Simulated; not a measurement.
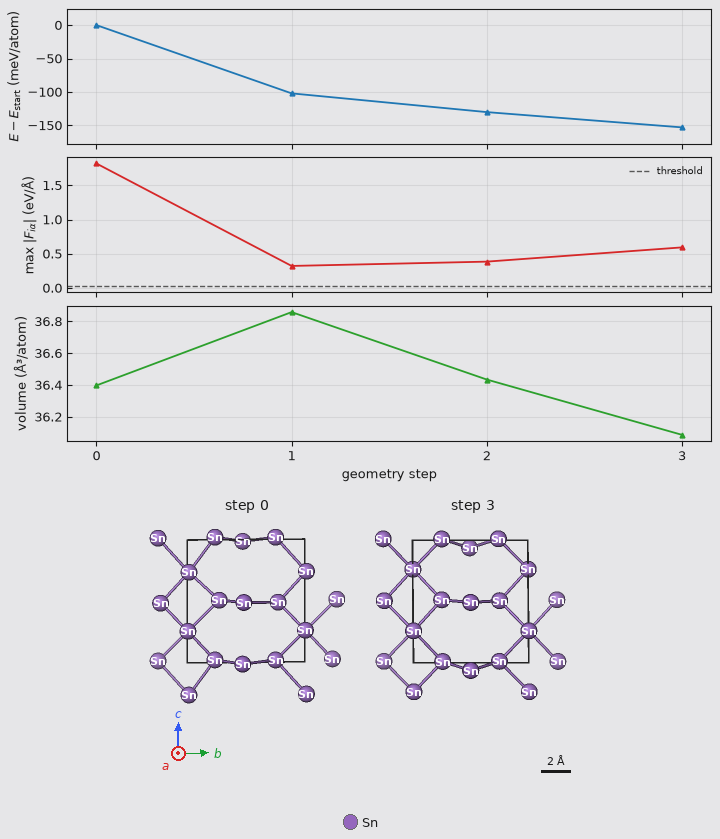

First and last geometry of a relaxation of a crystal of Sn (a generated structure, set up in P1) (coarse preliminary run), with the history of the run. Style: ball-and-stick. Shown: the cell of the calculation, along the a axis.

Theory: DFT PBE, scalar-relativistic, plane waves, PAW.

Input
```yaml
crystal:
  lattice:
    - [-4.2305395975, 0.0331069511, -0.0302659397]
    - [-0.0578477209, -0.0343613153, -8.1179339754]
    - [0.0662139023, -8.4795231951, -0.0359556947]
  atoms:
    - { symbol: Sn, position: [0.9467199105, 1.0136764818, 0.7374189544] }
    - { symbol: Sn, position: [1.0436132997, 1.0047794937, 0.2568728387] }
    - { symbol: Sn, position: [0.5554055727, 0.4711732808, 0.9853902345] }
    - { symbol: Sn, position: [0.5301672221, 0.4808794878, 0.4869170839] }
    - { symbol: Sn, position: [-0.044962495, 0.7722183934, 0.4873757277] }
    - { symbol: Sn, position: [-0.031083357, 0.7507152941, 1.0169188591] }
    - { symbol: Sn, position: [1.007831832, 0.2717018597, 0.5077077533] }
    - { symbol: Sn, position: [0.9923080151, 0.2348557086, 1.0213985485] }
basis:
  ecutwfc: 420
kpoints:
  mp_grid: { grid: [6, 4, 4] }
hamiltonian:
  xc: pbe
scf:
  occupations: { method: gaussian, width: 0.2 }
  lower_state_search: "off"
output:
  forces: true
  stress: true
  eigenvalues: true
relax:
  adjacent_minimum: "off"
  f_tol: 0.025
  max_steps: 60
  cell: { stress_tol: 0.25 }
```

Command:
```bash
dft run input.yaml --threads 1 --pin off --max-ram 2560MiB --backend cpu --events-out ev --progress --plain --runs-dir out
```

What do the curves and the structures tell?

Answer. The run was cut off at its time limit before the relaxation converged, so the last structure is only a point on the way. The energy falls by 153 meV per atom in 3 geometry steps. Largest force component: 1.8 eV/Å at the start, 0.59 eV/Å at the end. The pressure goes from 1.72 to −0.14 GPa. The largest move relative to the cell is that of Sn3, 0.52 Å along [−3 1 −2]. Cell: a 4.231 → 4.283 Å (+1.2 %), b 8.118 → 7.966 Å (−1.9 %), c 8.480 → 8.465 Å (−0.2 %), α 89.5° → 90.5°, β 90.9° → 91.1°, γ 89.2° → 88.8°. Volume −0.9 %. Some distances before and after: Sn4–Sn5 3.369 → 2.913 Å, Sn3–Sn6 3.354 → 2.970 Å, Sn4–Sn7 2.624 → 2.936 Å, Sn3–Sn8 2.657 → 2.967 Å. Bond angles that change, for instance: Sn6–Sn3–Sn8 97.8° → 81.9°, Sn1–Sn6–Sn3 116.6° → 103.8°, Sn6–Sn3–Sn8 168.2° → 155.6°. The space group stays P1 (No. 1).

| step | E − E(0), meV/atom | largest force component, eV/Å | pressure, GPa | volume, Å³/atom |
| --- | --- | --- | --- | --- |
| 0 | 0.00 | 1.8189 | 1.72 | 36.397 |
| 1 | -102.14 | 0.3215 | -0.20 | 36.858 |
| 2 | -130.17 | 0.3845 | -0.17 | 36.434 |
| 3 | -153.03 | 0.5927 | -0.14 | 36.086 |

Timing: the PBE cell relaxation behind this (8 atoms in its input) was stopped at its time limit after 9.5 min of wall time on one thread of Arm Neoverse V1, with a peak memory of 0.94 GiB. The host was shared, and the program was a development build.
